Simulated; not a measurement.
H₆OSi₂ (SMILES O[SiH2][SiH3])

Input file:

```
crystal:
  periodic: [false, false, false]
  atoms:
    - {symbol: O, position_ang: [-1.609011, 1.039912, -0.762026]}
    - {symbol: Si, position_ang: [0.004768, 0.933111, -0.415901]}
    - {symbol: Si, position_ang: [0.544166, -1.038426, 0.738615]}
    - {symbol: H, position_ang: [-1.996565, 0.341446, -1.290755]}
    - {symbol: H, position_ang: [0.830649, 0.994491, -1.657769]}
    - {symbol: H, position_ang: [0.311408, 2.125165, 0.412986]}
    - {symbol: H, position_ang: [2.012905, -1.104762, 0.974460]}
    - {symbol: H, position_ang: [0.146239, -2.228223, -0.066242]}
    - {symbol: H, position_ang: [-0.155958, -1.109114, 2.049534]}
basis:
  gaussian: {orbitals: def2-TZVPP}
hamiltonian: {xc: pbe0, dispersion: d4}
output: {orbitals: {seedname: orbitals}}
```

Launched as:

```sh
dft run in.yaml --threads 2 --pin off --events-out ev --progress --plain --max-ram 22528MiB --backend cpu
```

Geometry: PBE0-D4/def2-TZVP.

Computed with an electronic-structure code, RKS PBE0-D4/def2-TZVPP.

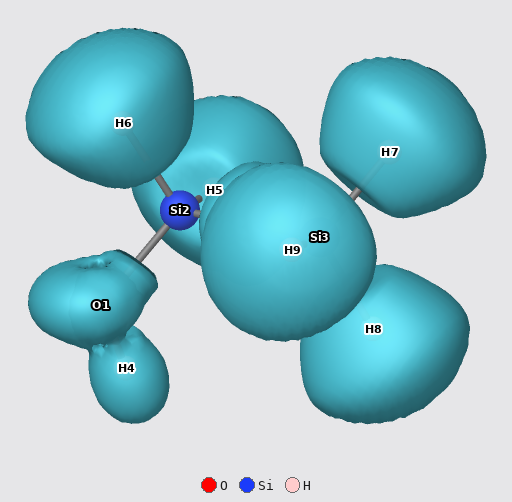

Figure 1. Isosurface of the ELF at 0.8 (cyan), seen at a tilt. Core shells and regions of very low density are left out.

Question: What do the ELF domains correspond to?

Answer: The surface consists of one region between bonded Si–Si atoms (shared pairs), five regions around hydrogen nuclei and one joined region spread over several atoms (H, O), in which their bonds and any lone pairs are merged. Profiles from the grid: Si–O (1.65 Å): the ELF peaks at about 0.85 between the atoms; a shared but strongly polarised pair. Si–Si (2.35 Å): the ELF peaks at about 1 between the atoms; localised, covalent bonding.

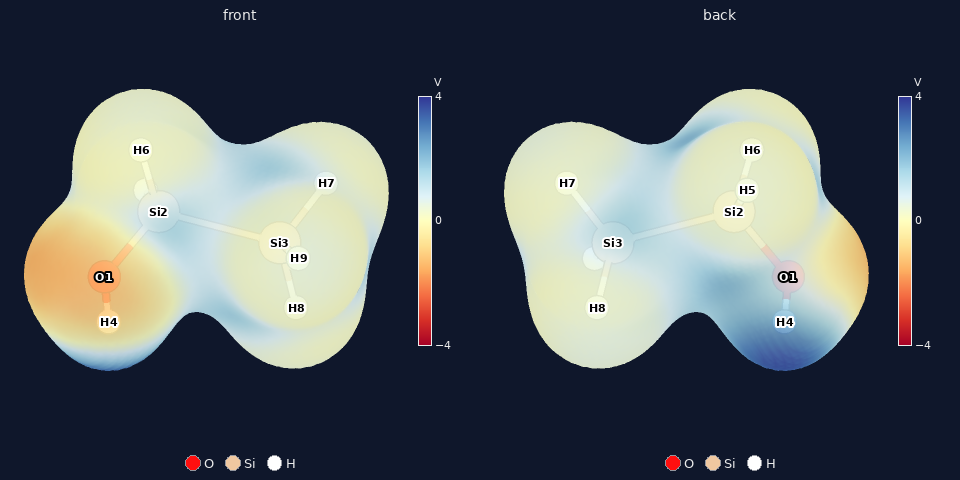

Figure 2. The molecular electrostatic potential painted on the density surface at 0.004 e/bohr³, seen from the front and from behind; red is negative and blue positive.

Question: Where is the surface potential most negative and most positive?

Answer: The most negative region (about −1.4 V) lies over O1, the most positive (about +3.6 V) over H4. O1 is a likely acceptor of a hydrogen bond.

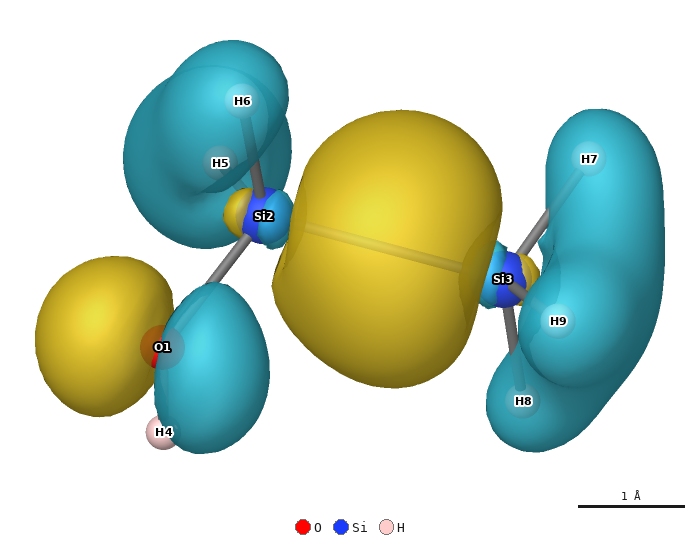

Figure 3. The HOMO at ±0.1 Å⁻³ᐟ² (yellow and cyan are the two phases), seen across its widest extent.

Question: Describe this orbital and give its energy.

Answer: Its weight (Hirshfeld) is mainly on Si3 (about 30 %), Si2 (about 30 %), O1 (about 20 %) and H5 (about 10 %). Its energy is −7.86 eV.

Time and hardware: a run of the PBE0-D4/def2-TZVPP single point behind this (9 atoms in its input) took 2.6 s on 2 threads of AMD EPYC 7R13. The host was shared, so the time is rough. The program was a development build.
